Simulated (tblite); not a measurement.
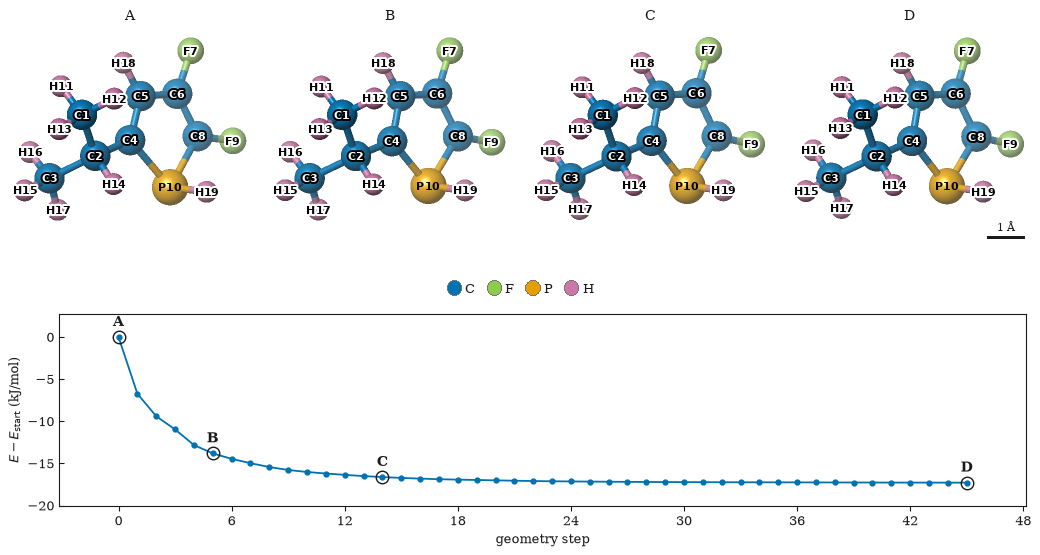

Frames of a relaxation of C$_{7}$H$_{9}$F$_{2}$P, marked on the history of the run. A ball-and-stick model, seen from a free direction.

Computed with GFN2-xTB geometry optimisation, gas phase (tblite). 

> What happens along the run?

H17 moves most after the best rigid fit: 0.13 Å. Largest moves by element: H 0.13 Å, F 0.12 Å, P 0.09 Å, C 0.08 Å. Among the contacts that change: C4–P10 1.920 → 1.827 Å, C8–P10 1.856 → 1.818 Å, C1–H13 1.112 → 1.087 Å, P10–H19 1.420 → 1.398 Å. Bond angles that change, for instance: C2–C4–C5 130.6° → 127.9°, F9–C8–P10 125.0° → 122.6°, C5–C4–P10 108.9° → 111.3°. The energy falls by 17.3 kJ/mol in 45 geometry steps. From step 0 to 5: C and H atoms move most (0.07 Å), energy −13.8 kJ/mol. From step 5 to 14: F9 moves most (0.07 Å), energy −2.81 kJ/mol. From step 14 to 45: H17 moves most (0.07 Å), energy −0.66 kJ/mol.
